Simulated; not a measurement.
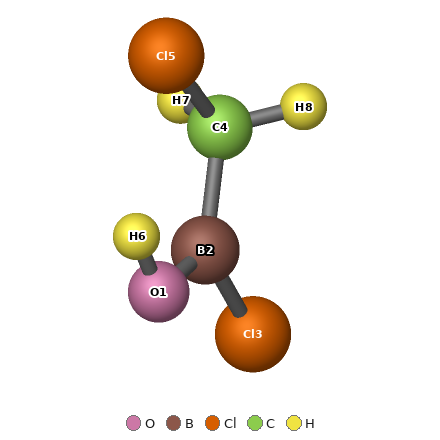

The system is CH₃BCl₂O (SMILES OB(Cl)CCl) with the probe HF; the picture shows it without the atoms that are moved over the map. 
- The probe is moved over a plane parallel to the molecule's main plane, 3.58 Å above it.
- Coordinates scanned: (1) x of the probe's F atom; (2) y of the probe's F atom.
- Nothing is relaxed (molecule and probe rigid, the probe upright with F nearest the plane).
- The grid has 19 × 17 points.
- Points are written as (first, second).
- Energies are in cm⁻¹, from the lowest grid point.
- Theory: RKS PBE0-D4/def2-SVP.

Range: x of the probe's F atom from −3.6 to 3.6 Å; y of the probe's F atom from −3.2 to 3.2 Å.

Question: What landscape does the calculation give?

Answer: The lowest grid point is at (0.0 Å, −0.8 Å). It is the only kind of minimum in the scanned range. The highest grid point, (−3.6 Å, 2.8 Å), lies 1131 cm⁻¹ above the lowest. Fitted over the points near the minimum, the curvatures are about 0.028 and 0.05 eV/Å² along the soft and the stiff direction.

```
y of the probe's F atom ↓, x of the probe's F atom →  −3.2  −2.4  −1.6  −0.8  0.0  0.8  1.6  2.4  3.2
                                                 3.2  1128  1112  1067   999  929  888  889  919  954
                                                 2.4  1122  1069   971   856  770  755  807  883  944
                                                 1.6  1085   968   789   612  524  562  689  831  932
                                                 0.8  1029   846   587   361  274  356  554  766  911
                                                 0.0   983   768   466   196   75  169  416  689  882
                                                −0.8   970   767   464   159    0   78  316  608  850
                                                −1.6   986   823   555   251   72  105  293  569  834
                                                −2.4  1011   905   703   434  240  217  356  609  849
                                                −3.2  1023   964   845   658  487  438  539  731  894
```

The table holds every second grid line.

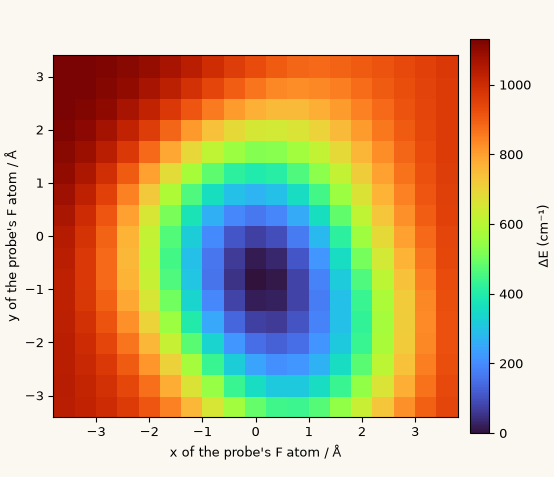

In the figure: one coloured cell a grid point.

Each point was launched as `dft run input.yaml --threads 1 --pin off --max-ram 2560MiB --backend cpu --events-out ev --progress --plain --runs-dir out`. Time for the 323 points that were run: 50 min on 1 thread of Arm Neoverse N1, with other jobs on the host.
